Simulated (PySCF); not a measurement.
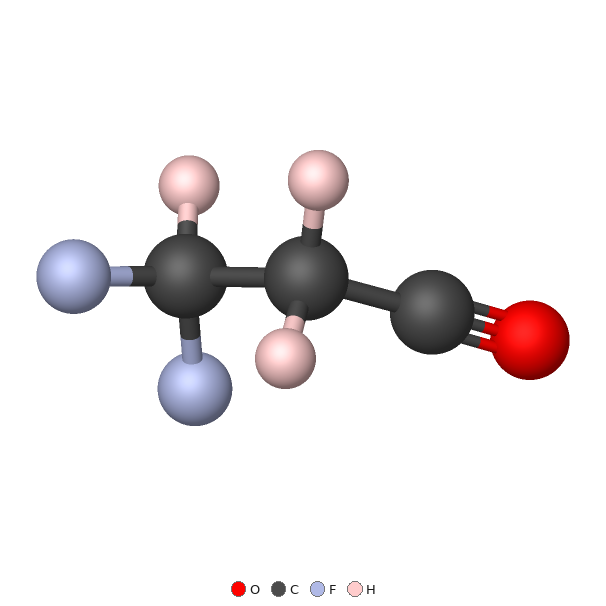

The picture comes from a calculation with PySCF.

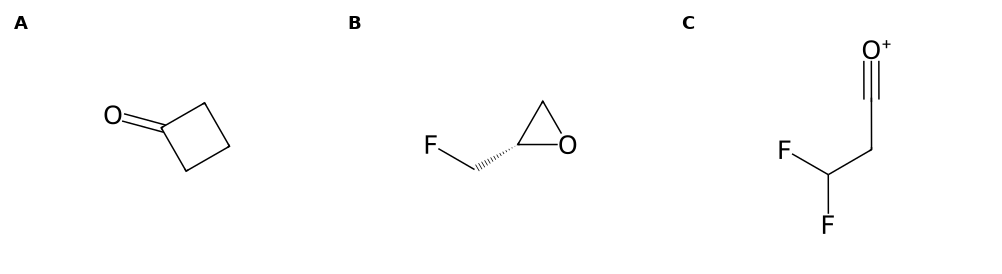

**The first picture shows one of the molecules drawn in the second. Which?**

C, `[O+]#CCC(F)F`.

Time and hardware: 3 timed runs behind this (inputs of 9 to 11 atoms) took 11 to 24 s of wall time each, on one thread (processor not recorded).
